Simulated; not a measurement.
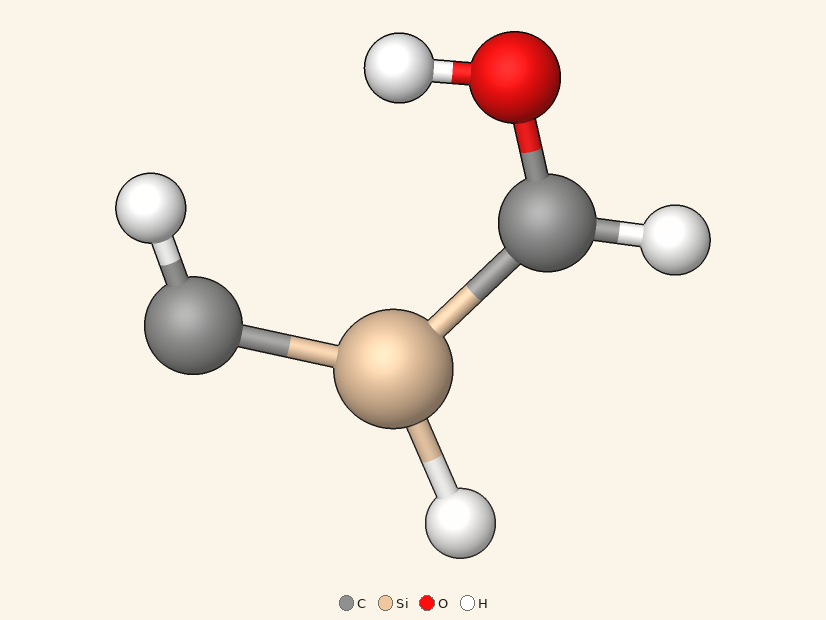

The geometry was computed by an optimisation with PBE0-D4/def2-TZVP. No frequency run is at hand to confirm it as a minimum. Level of theory: RKS B3LYP-D4/def2-TZVPP.

> What is the dispersion correction?

−24.7 kJ/mol.

Time and hardware: the B3LYP-D4/def2-TZVPP run behind this (8 atoms in its input) took 2.9 s of wall time on 2 threads of Arm Neoverse V2. The host was shared with other jobs. The program was a development build.
